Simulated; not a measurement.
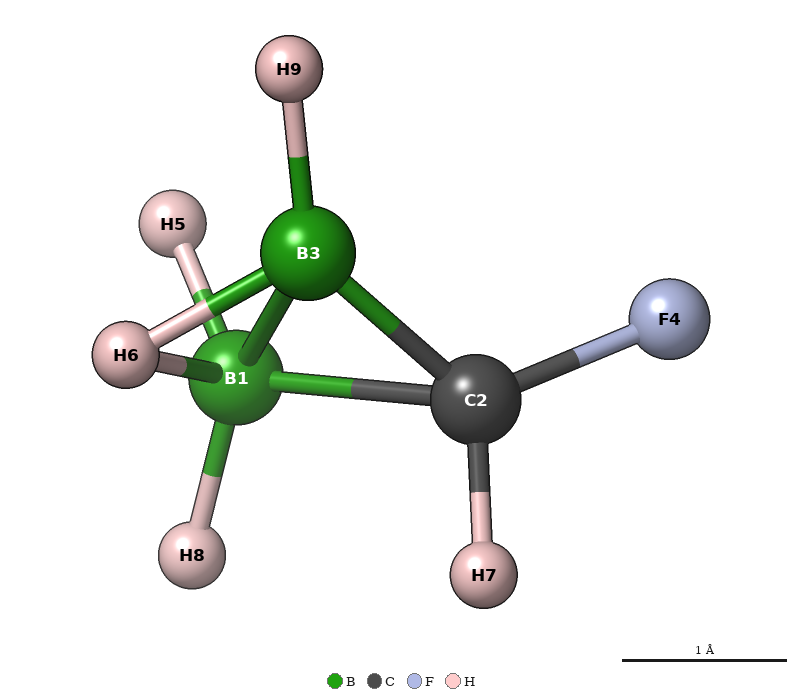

Numbered structure. The geometry was computed by an optimisation with PBE0-D4/def2-TZVP. No frequency run is at hand to confirm it as a minimum.

### Which bond is the longest?

B1–C2, 1.766 Å.

### What is the dihedral angle F4–C2–B3–B1?

113° in size, that is anticlinal.

Time and hardware: the PBE0-D4/def2-TZVP run behind this (9 atoms in its input) took 31 s of wall time on 2 threads of Arm Neoverse V1. The host was shared, and the program was a development build.
